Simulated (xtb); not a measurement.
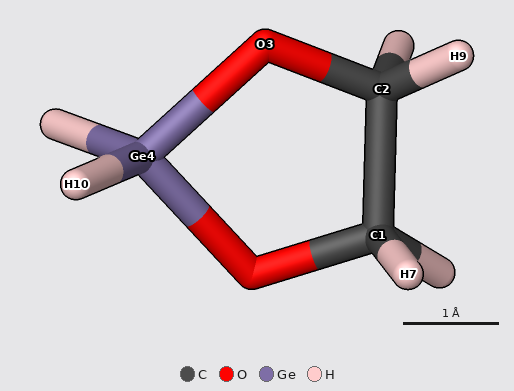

*The structure as given in the input (stick view, seen at a tilt; atoms are numbered from 1 in the order of the input). Sticks mark near contacts.*

Bond lengths as drawn: C–C 1.54 Å, C–H 1.09 to 1.26 Å, C–O 1.41 Å, Ge–H 1.50 Å and Ge–O 1.78 Å.

## Run report: C2H6GeO2, energy and gradient calculation

The run: energy and gradient calculation of C2H6GeO2. Method and program: GFN1-xTB (xtb 6.7.1).

A bond length was changed on purpose from its optimised value.

Input file (start.xyz)
```
11
start
C     -0.16998200     1.10836300     0.41949700
C     -0.12150200    -0.27778700     1.08136700
O      0.68433800    -1.12865700     0.29023700
Ge     0.69414800    -0.58230700    -1.39887300
O     -0.11823200     0.94150300    -0.98382300
H     -1.09588200     1.63219300     0.66732700
H      0.68282800     1.70972300     0.74916700
H     -1.28324000    -0.75452000     1.16451000
H      0.31671800    -0.22365700     2.08018700
H      2.12133800    -0.43869700    -1.85184300
H     -0.19547200    -1.36441700    -2.32618300
```

Machine: 1 thread of Intel Xeon @ 2.50GHz (Skylake/Cascade Lake), 16 GiB of memory available, shared host.

Launched with:
```bash
xtb --grad --gfn 1 --json -- start.xyz > run.log
```

Output
```
* xtb version 6.7.1
   ID    Z sym.   atoms
    1    6 C      1, 2
    2    8 O      3, 5
    3   32 Ge     4
    4    1 H      6-11

           -------------------------------------------------
          |                Calculation Setup                |
           -------------------------------------------------

          program call               : xtb --grad --gfn 1 --json -- start.xyz
          coordinate file            : start.xyz
          omp threads                :                     1

           -------------------------------------------------
          |                 G F N 1 - x T B                 |
           -------------------------------------------------

      * Hamiltonian:
        H0-scaling (s, p, d)           1.850000    2.250000    2.000000
        zeta-weighting                 0.000000
      * Dispersion:
        s8                             2.400000
        a1                             0.630000
        a2                             5.000000
        s9                             0.000000
      * Repulsion:
        kExp                           1.500000
        rExp                           1.000000
      * Coulomb:
        alpha                          2.000000
        third order                    atomic
        anisotropic                    false
      * Halogen bond correction:
        rad-scale                      1.300000
        damping                        0.440000

          ...................................................
          :                      SETUP                      :
          :.................................................:
          :  # basis functions                  38          :
          :  # atomic orbitals                  37          :
          :  # shells                           23          :
          :  # electrons                        30          :
          :  # halogen bonds                     0          :
          :  max. iterations                   250          :
          :  Hamiltonian                  GFN1-xTB          :
          :  restarted?                      false          :
          :  GBSA solvation                  false          :
          :  PC potential                    false          :
          :  electronic temp.          300.0000000     K    :
          :  accuracy                    1.0000000          :
          :  -> integral cutoff          0.2500000E+02      :
          :  -> integral neglect         0.1000000E-07      :
          :  -> SCF convergence          0.1000000E-05 Eh   :
          :  -> wf. convergence          0.2000000E-04 e    :
          :  Broyden damping             0.4000000          :
          :  net charge                          0          :
          :  unpaired electrons                  0          :
          ...................................................

 iter      E             dE          RMSdq      gap      omega  full diag
   1    -18.4954865 -0.184955E+02  0.688E+00    7.00       0.0  T
   2    -18.5091052 -0.136186E-01  0.430E+00    4.49       1.0  T
   3    -18.3814954  0.127610E+00  0.336E+00    7.98       1.0  T
   4    -18.6336452 -0.252150E+00  0.416E-01    6.16       1.0  T
   5    -18.6341169 -0.471686E-03  0.101E-01    6.05       1.0  T
   6    -18.6341169 -0.560413E-07  0.614E-02    6.10       1.0  T
   7    -18.6341602 -0.433046E-04  0.432E-03    6.06       7.0  T
   8    -18.6341605 -0.219520E-06  0.136E-03    6.07      22.2  T
   9    -18.6341605 -0.122982E-07  0.451E-04    6.07      66.9  T
  10    -18.6341605 -0.108113E-09  0.327E-04    6.07      92.2  T
  11    -18.6341605 -0.286479E-08  0.749E-05    6.07     402.3  T
  12    -18.6341605 -0.162952E-09  0.682E-06    6.07    4424.1  T

   *** convergence criteria satisfied after 12 iterations ***

         #    Occupation            Energy/Eh            Energy/eV
      -------------------------------------------------------------
         1        2.0000           -0.7724144             -21.0185
       ...           ...                  ...                  ...
         9        2.0000           -0.5443422             -14.8123
        10        2.0000           -0.5382629             -14.6469
        11        2.0000           -0.5072369             -13.8026
        12        2.0000           -0.4942966             -13.4505
        13        2.0000           -0.4639284             -12.6241
        14        2.0000           -0.4548039             -12.3758
        15        2.0000           -0.4466200             -12.1531 (HOMO)
        16                         -0.2236623              -6.0862 (LUMO)
        17                         -0.1992905              -5.4230
        18                         -0.1930898              -5.2542
        19                         -0.1855795              -5.0499
        20                         -0.1354432              -3.6856
       ...                                ...                  ...
        37                          0.5235094              14.2454
      -------------------------------------------------------------
                  HL-Gap            0.2229577 Eh            6.0670 eV
             Fermi-level           -0.3351412 Eh           -9.1197 eV

 SCC (total)                   0 d,  0 h,  0 min,  0.015 sec
 SCC setup                      ...        0 min,  0.000 sec (  1.406%)
 Dispersion                     ...        0 min,  0.000 sec (  0.562%)
 classical contributions        ...        0 min,  0.000 sec (  0.319%)
 integral evaluation            ...        0 min,  0.004 sec ( 28.492%)
 iterations                     ...        0 min,  0.004 sec ( 28.965%)
 molecular gradient             ...        0 min,  0.006 sec ( 38.830%)
 printout                       ...        0 min,  0.000 sec (  1.280%)

         :::::::::::::::::::::::::::::::::::::::::::::::::::::
         ::                     SUMMARY                     ::
         :::::::::::::::::::::::::::::::::::::::::::::::::::::
         :: total energy             -18.532149512140 Eh    ::
         :: gradient norm              0.082158223938 Eh/a0 ::
         :: HOMO-LUMO gap              6.066987703736 eV    ::
         ::.................................................::
         :: SCC energy               -18.634160477922 Eh    ::
         :: -> electrostatic           0.102591565931 Eh    ::
         :: repulsion energy           0.105402406915 Eh    ::
         :: dispersion energy         -0.003391441133 Eh    ::
         :: halogen bond corr.         0.000000000000 Eh    ::
         :: add. restraining           0.000000000000 Eh    ::
         :: total charge               0.000000000000 e     ::
         :::::::::::::::::::::::::::::::::::::::::::::::::::::

           -------------------------------------------------
          |                Property Printout                |
           -------------------------------------------------

    * Orbital Energies and Occupations

         #    Occupation            Energy/Eh            Energy/eV
      -------------------------------------------------------------
         1        2.0000           -0.7724144             -21.0185
       ...           ...                  ...                  ...
         3        2.0000           -0.6805214             -18.5179
         4        2.0000           -0.6444292             -17.5358
         5        2.0000           -0.6340130             -17.2524
         6        2.0000           -0.5915243             -16.0962
         7        2.0000           -0.5822795             -15.8446
         8        2.0000           -0.5547787             -15.0963
         9        2.0000           -0.5443422             -14.8123
        10        2.0000           -0.5382629             -14.6469
        11        2.0000           -0.5072369             -13.8026
        12        2.0000           -0.4942966             -13.4505
        13        2.0000           -0.4639284             -12.6241
        14        2.0000           -0.4548039             -12.3758
        15        2.0000           -0.4466200             -12.1531 (HOMO)
        16                         -0.2236623              -6.0862 (LUMO)
        17                         -0.1992905              -5.4230
        18                         -0.1930898              -5.2542
        19                         -0.1855795              -5.0499
        20                         -0.1354432              -3.6856
        21                         -0.1128666              -3.0713
        22                         -0.0968356              -2.6350
        23                         -0.0834209              -2.2700
        24                         -0.0790066              -2.1499
        25                         -0.0467058              -1.2709
        26                         -0.0407139              -1.1079
       ...                                ...                  ...
        37                          0.5235094              14.2454
      -------------------------------------------------------------
                  HL-Gap            0.2229577 Eh            6.0670 eV
             Fermi-level           -0.3351412 Eh           -9.1197 eV

  Mulliken/CM5 charges         n(s)   n(p)   n(d)
     1C     0.18641  0.11189   1.003  2.811  0.000
     2C     0.19839  0.13875   1.024  2.777  0.000
     3O    -0.47997 -0.55863   1.700  4.780  0.000
     4Ge    0.52569  0.44869   1.316  1.687  0.471
     5O    -0.48166 -0.56293   1.700  4.782  0.000
     6H     0.02198  0.08518   0.978  0.000  0.000
     7H     0.02201  0.08620   0.978  0.000  0.000
     8H     0.00223  0.04622   0.998  0.000  0.000
     9H     0.02268  0.08591   0.977  0.000  0.000
    10H    -0.00908  0.05916   1.009  0.000  0.000
    11H    -0.00868  0.05955   1.009  0.000  0.000

Wiberg/Mayer (AO) data.
largest (>0.10) Wiberg bond orders for each atom

 ---------------------------------------------------------------------------
     #   Z sym  total        # sym  WBO       # sym  WBO       # sym  WBO
 ---------------------------------------------------------------------------
     1   6 C    3.924 --     2 C    0.991     6 H    0.977     7 H    0.975
                             5 O    0.950
     2   6 C    3.921 --     1 C    0.991     9 H    0.979     3 O    0.957
                             8 H    0.948
     3   8 O    2.187 --     4 Ge   1.077     2 C    0.957
     4  32 Ge   3.999 --     5 O    1.089     3 O    1.077    10 H    0.887
                            11 H    0.887
     5   8 O    2.184 --     4 Ge   1.089     1 C    0.950
     6   1 H    1.021 --     1 C    0.977
     7   1 H    1.013 --     1 C    0.975
     8   1 H    1.009 --     2 C    0.948
     9   1 H    1.023 --     2 C    0.979
    10   1 H    1.004 --     4 Ge   0.887
    11   1 H    1.004 --     4 Ge   0.887
 ---------------------------------------------------------------------------

Topologies differ in total number of bonds
Writing topology from bond orders to xtbtopo.mol

 dipole moment from electron density (au)
     X       Y       Z
  -0.0762   0.2091   0.3671  total (Debye):    1.091

           -------------------------------------------------
          | TOTAL ENERGY              -18.532149512140 Eh   |
          | GRADIENT NORM               0.082158223938 Eh/α |
          | HOMO-LUMO GAP               6.066987703736 eV   |
           -------------------------------------------------

------------------------------------------------------------------------
------------------------------------------------------------------------
 total:
 *  cpu-time:     0 d,  0 h,  0 min,  0.024 sec
 * ratio c/w:     1.000 speedup
 SCF:
 *  cpu-time:     0 d,  0 h,  0 min,  0.015 sec
 * ratio c/w:     0.999 speedup
```

Standard error
```
normal termination of xtb
```

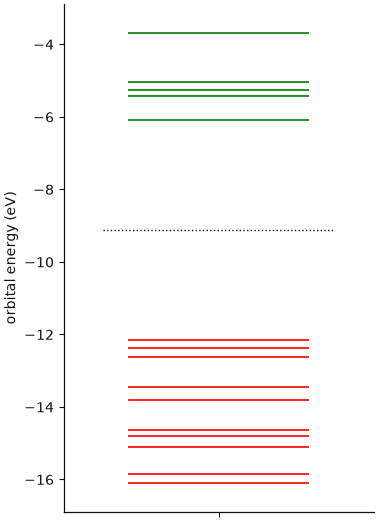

*Orbital energies near the frontier; the dotted line parts filled from empty levels, and levels within 0.02 eV of each other stand side by side.*

Highest filled −12.15 eV, lowest empty −6.09 eV, 6.06 eV apart.

Summary

```json
{"quantity": "outcome", "value": "converged"}
{"quantity": "electrons treated", "value": "30"}
{"quantity": "total energy", "value": "−18.532150 hartree"}
{"quantity": "dispersion energy", "value": "−0.003391 hartree"}
{"quantity": "basis functions", "value": "38"}
{"quantity": "largest force", "value": "3.047 eV/Å"}
{"quantity": "HOMO", "value": "−12.15 eV"}
{"quantity": "LUMO", "value": "−6.09 eV"}
{"quantity": "dipole moment", "value": "1.09 D"}
{"quantity": "peak memory", "value": "0.07 GiB"}
```
